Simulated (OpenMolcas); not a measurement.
**Excited-state calculation, with input and output: As$_{2}$ (part 1 of 2)**

As$_{2}$, SMILES [As]#[As], computed with CASSCF/ANO-R1, sfX2C (OpenMolcas 26.06).

The geometry comes from this level: PBE0-D4/def2-TZVP.

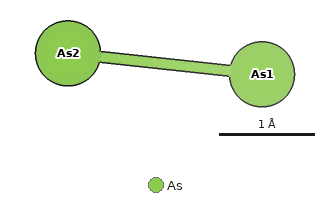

Figure 1. The input geometry (ball-and-stick view, seen at a tilt; atoms are numbered from 1 in the order of the input). Bond lengths as drawn: As–As 2.09 Å.

**Input file**
```
&GATEWAY
Coord = struct.xyz
Basis = ANO-R1
Group = NoSym
RICD
&SEWARD
&RASSCF
FileOrb = $CurrDir/step2.RasOrb
Spin = 1
Nactel = 4 0 0
Inactive = 31
Ras2 = 4
CIRoot = 3 3 1
OrbListing = Nothing
OrbAppear = Compact
&RASSI
NrOfJobIphs = 1 all
```

**File struct.xyz**
```
2

As     0.000000     0.000000     0.002480
As     0.000000     0.000000     2.091490
```

Run as:
```bash
export MOLCAS_MEM=1860
pymolcas step3.input > step3.log
```

**The program's output**
```
--- Start Module: gateway ---

                                              &GATEWAY

                       available to each process: 1.9 GB of memory, 1 thread

++    Symmetry information:
      ---------------------

                    Character Table for C1

                             E
                    a        1  x, y, xy, Rz, z, xz, Ry, yz, Rx, I
--

++    Basis set information:
      ----------------------

      Basis set label: AS.ANO-R...5S4P3D1F.

      Electronic valence basis set:
      ------------------
      Associated Effective Charge  33.000000 au
      Associated Actual Charge     33.000000 au
      Nuclear Model: Finite nucleus - Gaussian distribution
        Gaussian exponent, Xi/bohr**(-2):  2.50420E+08

      Shell  nPrim  nBasis  Cartesian Spherical Contaminant
         s      21       5        X
         p      15       4        X
         d       9       3                 X
         f       6       1                 X
--

++    Molecular structure info:
      -------------------------

                    ************************************************
                    **** Cartesian Coordinates / bohr, angstrom ****
                    ************************************************

     Center  Label                x              y              z                     x              y              z
        1      AS1              0.000000       0.000000       0.004687              0.000000       0.000000       0.002480
        2      AS2              0.000000       0.000000       3.952343              0.000000       0.000000       2.091490
--

            Nuclear Potential Energy            275.85984858 au

--- Stop Module: gateway /rc=_RC_ALL_IS_WELL_ ---
--- Module gateway spent 4 seconds ---

--- Start Module: seward ---

                                              &SEWARD

                       available to each process: 1.9 GB of memory, 1 thread

               SEWARD will generate:
                  Multipole Moment integrals up to order  2
                  Kinetic Energy integrals
                  Nuclear Attraction integrals (finite nuclei - Gaussian type)
                  One-Electron Hamiltonian integrals
                  Velocity integrals
                  Relativistic X2C integrals
                  Orbital angular momentum around (  0.0000   0.0000   1.9785 )
                  Velocity quadrupole around (  0.0000   0.0000   1.9785 )
                  Atomic mean-field integrals
                  RI decomposed two-electron repulsion integrals stored Cholesky style
                   - acCD auxiliary basis
                   - CD Threshold:   1.00E-04

                   Integrals are discarded if absolute value <: 1.00E-14
                   Integral cutoff threshold is set to       <: 1.00E-16

            Nuclear Potential Energy            275.85984858 au

      Basis set specifications :
      Symmetry species         a
      Basis functions           78

--- Stop Module: seward /rc=_RC_ALL_IS_WELL_ ---
--- Module seward spent 5 seconds ---

--- Start Module: rasscf ---

                                              &RASSCF

                       available to each process: 1.9 GB of memory, 1 thread

      Header of the ONEINT file:
      --------------------------

      OrdInt status: non-squared

      Cartesian coordinates in angstrom:
      -----------------------------------------------------
      No.  Label        X            Y            Z
      -----------------------------------------------------
       1   AS1        0.00000000   0.00000000   0.00248000
       2   AS2        0.00000000   0.00000000   2.09149000
      -----------------------------------------------------
      Nuclear repulsion energy =  275.85984858

++    Wave function specifications:
      -----------------------------

      Number of closed shell electrons          62
      Number of electrons in active shells       4
      Max number of holes in RAS1 space          0
      Max nr of electrons in RAS3 space          0
      Number of inactive orbitals               31
      Number of active orbitals                  4
      Number of secondary orbitals              43
      Spin quantum number                      0.0
      State symmetry                             1
--

++    Orbital specifications:
      -----------------------

      Symmetry species                           1
                                                 a
      Frozen orbitals                            0
      Inactive orbitals                         31
      Active orbitals                            4
      RAS1 orbitals                              0
      RAS2 orbitals                              4
      RAS3 orbitals                              0
      Secondary orbitals                        43
      Deleted orbitals                           0
      Number of basis functions                 78
--

++    CI expansion specifications:
      ----------------------------

      Number of CSFs                            20
      Number of spin combinations               21
      Number of determinants                    36
      Number of root(s) required                 3
      Root chosen for geometry opt.              3
      CI roots used                              1     2     3
      weights                                0.333 0.333 0.333
      highest root included in the CI            3
      max. size of the explicit Hamiltonian     20
--

++    Optimization specifications:
      ----------------------------

      RASSCF algorithm: LK RI/DF
      Maximum number of macro iterations       200
      Maximum number of SX iterations          100
      Threshold for RASSCF energy            1.000E-08
      Threshold for max MO rotation          1.000E-01
      Threshold for max BLB element          1.000E-04
      Level shift parameter                  5.000E-01
      Make Quasi-Newton update
--

      The MO-coefficients are taken from the file:
      step2.RasOrb
      Title: RASSCF average (pseudo-natural) orbitals

      Total molecular charge    0.00

      ************************************************************************************************************************
      *                                            Wave function control section                                             *
      ************************************************************************************************************************

                                         RASSCF iterations: Energy and convergence statistics
                                         ----------------------------------------------------

          iter iter root      energy       change     param      element    value   shift minimum  type update hh:mm:ss
 Nr of preliminary CI iterations:   1
      Total energies have been shifted. Add                -4000.00 au
        1   1    2    0  -518.13076553    0.00E+00   4.46E-06   31  44 1 -2.93E-06   0.30   0.00    SX    NO    0:00:00
        2   1    2    0  -518.13076553   -1.50E-10   3.80E-06   31  37 1  1.32E-06   0.30   0.00    SX    NO    0:00:00
        3   1    2    0  -518.13076553    1.91E-11   3.26E-06   31  37 1  8.19E-07   0.30   0.00    SX    NO    0:00:00
        4   1    2    0  -518.13076553    1.82E-12   2.80E-06   31  33 1  5.44E-07   0.30   0.00    SX    NO    0:00:00
      Convergence after  4 iterations
        5   1    2    0  -518.13076553   -1.91E-11   2.80E-06   31  33 1  4.69E-07   0.30   0.00    SX    NO    0:00:00

      ************************************************************************************************************************
                                                      Wave function printout:
                       occupation of active orbitals, and spin coupling of open shells (u,d: Spin up or down)
      ************************************************************************************************************************

      Note: transformation to natural orbitals
      has been made, which may change the order of the CSFs.

      printout of CI-coefficients larger than  0.05 for root  1
      energy=   -4518.232169
      conf/sym  1111     Coeff  Weight
             1  2200  -0.93977 0.88316
             7  20ud  -0.06465 0.00418
             8  2002   0.18082 0.03269
             9  ud20   0.06466 0.00418
            10  udud  -0.14073 0.01981
            11  ud02  -0.06466 0.00418
            12  0220   0.18082 0.03269
            13  02ud   0.06465 0.00418
            15  uudd   0.07642 0.00584
            20  0022  -0.07667 0.00588

      printout of CI-coefficients larger than  0.05 for root  2
      energy=   -4518.089811
      conf/sym  1111     Coeff  Weight
             2  2ud0  -0.66840 0.44676
             3  2u0d  -0.19803 0.03921
             4  u2d0   0.19803 0.03921
             5  u20d  -0.66840 0.44676
            16  u02d   0.11357 0.01290
            19  0ud2   0.11357 0.01290

      printout of CI-coefficients larger than  0.05 for root  3
      energy=   -4518.070317
      conf/sym  1111     Coeff  Weight
             2  2ud0   0.70238 0.49334
             5  u20d  -0.70238 0.49334
            16  u02d  -0.07990 0.00638
            19  0ud2   0.07990 0.00638

      Natural orbitals and occupation numbers for root  1
      sym 1:   1.877284   1.877284   0.122716   0.122716

      Natural orbitals and occupation numbers for root  2
      sym 1:   1.471941   1.471941   0.528059   0.528059

      Natural orbitals and occupation numbers for root  3
      sym 1:   1.487225   1.487226   0.512774   0.512775

      ************************************************************************************************************************
      *                                                    Final results                                                     *
      ************************************************************************************************************************

++    Final optimization conditions:
      ------------------------------

      Average CI energy                           -4518.13076553
      RASSCF energy for state  3                  -4518.07031701
      Super-CI energy                                -0.00000000
      RASSCF energy change                           -0.00000000
      Max change in MO coefficients              -1.724E-06
      Max non-diagonal density matrix element     2.803E-06
      Maximum BLB matrix element                  4.687E-07
      (orbital pair  31,  33 in symmetry   1)
      Norm of electronic gradient            3.550E-02
--

      Final state energy(ies):
      ------------------------

::    RASSCF root number  1 Total energy:  -4518.23216858
::    RASSCF root number  2 Total energy:  -4518.08981100
::    RASSCF root number  3 Total energy:  -4518.07031701
      Von Neumann Entropy (Root   1) =  0.66562

      Mulliken population analysis for root number:  1
      -----------------------------------------------

++    Molecular charges:
      ------------------

      Mulliken charges per centre
      ---------------------------

                AS1     AS2
      Total   33.0000 33.0000

      N-E     -0.0000  0.0000

      Total electronic charge=   66.000000

      Total            charge=   -0.000000
--

      Expectation values of various properties for root number:  1
      -----------------------------------------------------------

++    Molecular properties:
      ---------------------

      Charge (e):
                      =   -0.0000
      Dipole Moment (debye):
      Origin of the operator (angstrom)=    0.0000    0.0000    1.0470
                   X= -6.8381E-06               Y= -3.5624E-07               Z=  7.1725E-08           Total=  6.8478E-06
      Quadrupole Moment (debye*angstrom):
      Origin of the operator (angstrom)=    0.0000    0.0000    1.0470
                  XX= -3.5797E+01              XY= -3.7513E-10              XZ=  2.9565E-09              YY= -3.5797E+01
                  YZ=  2.2041E-08              ZZ= -3.4554E+01
      In traceless form (debye*angstrom)
                  XX= -6.2140E-01              XY= -5.6270E-10              XZ=  4.4347E-09              YY= -6.2140E-01
                  YZ=  3.3062E-08              ZZ=  1.2428E+00
--

      LoProp population analysis for root number:  1
      -----------------------------------------------

++    LoProp analysis:
      ----------------

++    Static properties:
      ------------------

      LoProp Charges per center

                   AS1      AS2
      Nuclear     33.0000  33.0000
      Electronic -33.0000 -33.0000

      Total       -0.0000   0.0000
--

      Natural Bond Order analysis for root number:  1
```

Timing: the OpenMolcas run behind this (2 atoms in its input) took 15 s of wall time on one thread of Intel Xeon Platinum 8259CL (Skylake/Cascade Lake). The host was shared with other jobs.
